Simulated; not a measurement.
C2H6BS: several calculations on one system

## 1. Relaxation

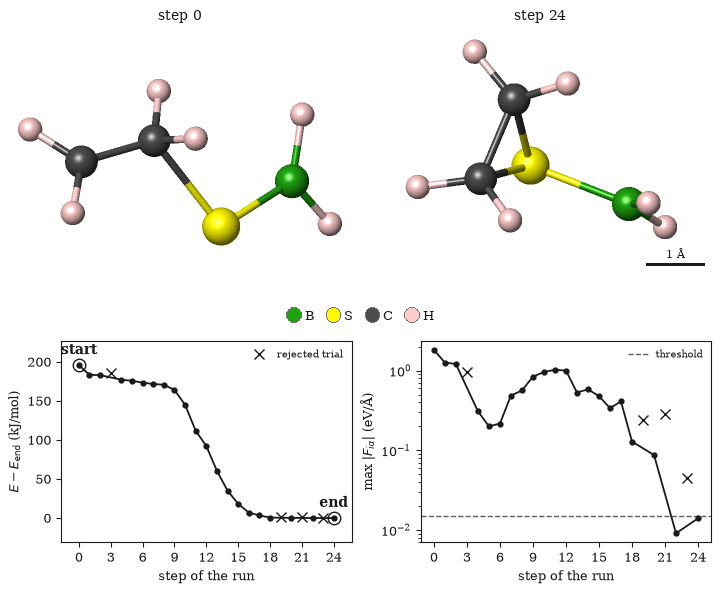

First and last geometry of a relaxation of C2H6BS (charge +1), with the history of the run. The picture is a ball-and-stick view, seen at a tilt.

The run was meant to prepare an end point of a later path (torsion) calculation, from a guessed geometry; whether the relaxed structure still is that end point isn't judged here.

All numbers below come from RKS r2SCAN-D4/STO-3G. Set-up: no spin polarisation; force threshold 0.015 eV/Å; at most 40 steps.

### What do the curves and the structures tell?

It converged. After 20 accepted moves (24 points after the start) the energy has fallen by 195.8 kJ/mol. The largest force component goes from 1.8 to 0.014 eV/Å. The line search rejected the trial steps at points 3, 19, 21, 23 of the run, counted from 0. The forces were under the threshold at step 22 (counted from 0), but the run went on from there. The largest move after the best rigid fit is that of an H atom, 2.17 Å. Largest moves by element: H 2.17 Å, S 1.67 Å, C 0.81 Å, B 0.67 Å. Some distances before and after: C–S 2.861 → 1.913 Å, B–S 1.723 → 1.868 Å, C–C 1.379 → 1.493 Å, C–S 1.979 → 1.913 Å. Bond angles that change, for instance: S–C–C 115.7° → 67.1°, S–C–H 83.5° → 113.9°, C–C–H 110.8° → 119.6°. Among other motions, torsion angles change about C–S by about 115°. Cost: 69 s on 1 thread of Intel(R) Xeon(R) Platinum 8259CL CPU @ 2.50GHz (Skylake/Cascade Lake), on a shared host, peak memory 0.15 GiB.

Limits of the set-up: STO-3G is a minimal basis, so the numbers are rough.

## 2. Relaxation

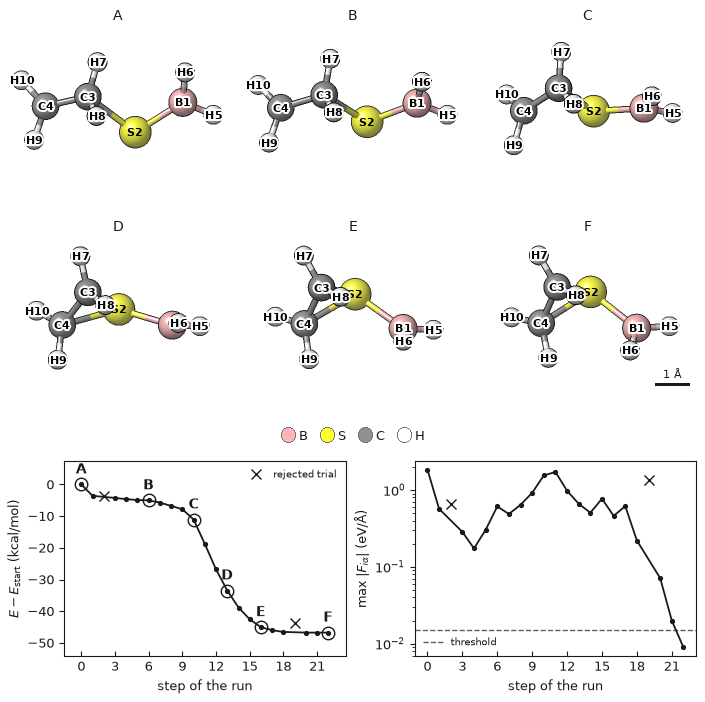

Frames of a relaxation of C₂H₆BS (charge +1), marked on the history of the run. A ball-and-stick model, seen at a tilt.

The run was meant to prepare an end point of a later path (torsion) calculation, from a guessed geometry; whether the relaxed structure still is that end point isn't judged here.

All numbers below come from RKS r2SCAN-D4/STO-3G.

Input
```yaml
crystal:
  periodic: [false, false, false]
  atoms:
    - { symbol: B, position_ang: [-0.03624, 1.8064, -1.27843] }
    - { symbol: S, position_ang: [-0.25132, 0.09725, -1.27345] }
    - { symbol: C, position_ang: [0.19141, -0.44312, 0.57868] }
    - { symbol: C, position_ang: [-0.25862, -1.68885, 0.96191] }
    - { symbol: H, position_ang: [-0.46014, 2.32765, -2.23383] }
    - { symbol: H, position_ang: [0.46589, 2.41296, -0.42323] }
    - { symbol: H, position_ang: [0.047, 0.38636, 1.2664] }
    - { symbol: H, position_ang: [1.22089, -0.50305, 0.18041] }
    - { symbol: H, position_ang: [-0.17444, -2.55056, 0.31255] }
    - { symbol: H, position_ang: [-0.68106, -1.85731, 1.94359] }
total_charge: 1
basis:
  gaussian: { orbitals: STO-3G }
hamiltonian:
  xc: r2scan
  dispersion: d4
relax:
  f_tol: 0.015
  max_steps: 40
```

Run as
```bash
dft run input.yaml --threads 1 --pin off --max-ram 2048MiB --backend cpu --events-out ev --progress --plain --runs-dir out
```

Describe the path.

H6 moves most after the best rigid fit: 2.17 Å. By element the largest moves are H 2.17 Å, S 1.67 Å, C 0.81 Å, B 0.68 Å. Near-neighbour distances that change, for instance: S2–C4 2.861 → 1.913 Å, B1–S2 1.723 → 1.868 Å, C3–C4 1.379 → 1.493 Å, S2–C3 1.979 → 1.913 Å. Among the angles between lasting bonds that change: S2–C3–C4 115.7° → 67.0°, S2–C3–H8 83.5° → 113.9°, C4–C3–H8 110.8° → 119.5°. Among other motions, torsion angles change about S2–C3 by about 115°. The energy falls by 46.8 kcal/mol in 20 accepted moves (22 points after the start). The largest force component goes from 1.8 to 0.0089 eV/Å. The line search rejected the trial steps at points 2, 19 of the run, counted from 0. The run took 70 s on 1 thread of Intel(R) Xeon(R) Platinum 8259CL CPU @ 2.50GHz (Skylake/Cascade Lake) (shared host), peak memory 0.15 GiB. From step 0 to 6: S2 moves most (0.51 Å), energy −5.02 kcal/mol. From step 6 to 10: H10 moves most (0.62 Å), energy −6.04 kcal/mol. From step 10 to 13: H6 moves most (0.49 Å), energy −22.4 kcal/mol. From step 13 to 16: H6 moves most (0.58 Å), energy −11.6 kcal/mol. From step 16 to 22: H6 moves most (0.38 Å), energy −1.70 kcal/mol.

| step | E − E(0), kcal/mol | largest force component, eV/Å | note |
| --- | --- | --- | --- |
| 0 | 0.00 | 1.8408 |  |
| 1 | -3.59 | 0.5682 |  |
| 2 | -3.58 | 0.6600 | rejected |
| 3 | -4.25 | 0.2850 |  |
| 4 | -4.65 | 0.1736 |  |
| 5 | -4.92 | 0.3031 |  |
| 6 | -5.02 | 0.6102 |  |
| 7 | -5.71 | 0.4869 |  |
| 8 | -6.79 | 0.6416 |  |
| 9 | -7.82 | 0.9193 |  |
| 10 | -11.06 | 1.5469 |  |
| 11 | -18.78 | 1.7173 |  |
| 12 | -26.83 | 0.9775 |  |
| 13 | -33.48 | 0.6611 |  |
| 14 | -38.83 | 0.5062 |  |
| 15 | -42.56 | 0.7693 |  |
| 16 | -45.05 | 0.4606 |  |
| 17 | -45.99 | 0.6161 |  |
| 18 | -46.54 | 0.2197 |  |
| 19 | -43.59 | 1.3492 | rejected |
| 20 | -46.75 | 0.0712 |  |
| 21 | -46.75 | 0.0200 |  |
| 22 | -46.76 | 0.0089 |  |

Limits of the set-up: STO-3G is a minimal basis, so the numbers are rough.

## 3. Path

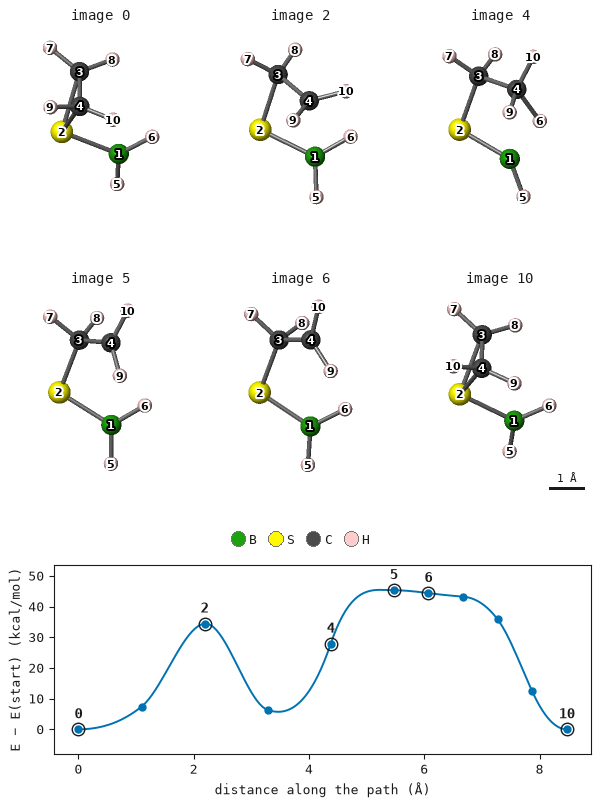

A search for the minimum-energy path of C₂H₆BS (charge +1) by the nudged elastic band. Images are numbered from 0 (start) to 10 (end). A ball-and-stick model, seen from a free direction.

Level of theory: RKS r2SCAN-D4/STO-3G. Run with 9 movable images; climbing image; force threshold 0.05 eV/Å; iteration limit 60; starting path by image-dependent pair potential.

Question: What happens along the path, and what is the barrier?

Answer: The two ends have the same energy, and the highest point, image 5, lies 45.3 kcal/mol above the start. The profile has 2 maxima (images 2, 5) with a dip at image 3 (+6.3 kcal/mol), so the process runs in steps. The path has more than one stage, and so few images may leave a stage unresolved. No bond forms or breaks between the ends. Bond angles that change up to the highest image, for instance: S2–C3–C4 67.1° → 120.6°, H7–C3–H8 116.5° → 100.6°. The band converged in 39 iterations. The largest component of the band force went from 6.2 to 0.046 eV/Å. The climbing image converged on the top of the path. Its vibrational analysis gives one imaginary mode (234i cm⁻¹), as a transition state must have.

Limits of the set-up: STO-3G is a minimal basis, so the numbers are rough.

Cost: 16 min on 1 thread of Intel(R) Xeon(R) Platinum 8259CL CPU @ 2.50GHz (Skylake/Cascade Lake), on a shared host, peak memory 0.12 GiB.
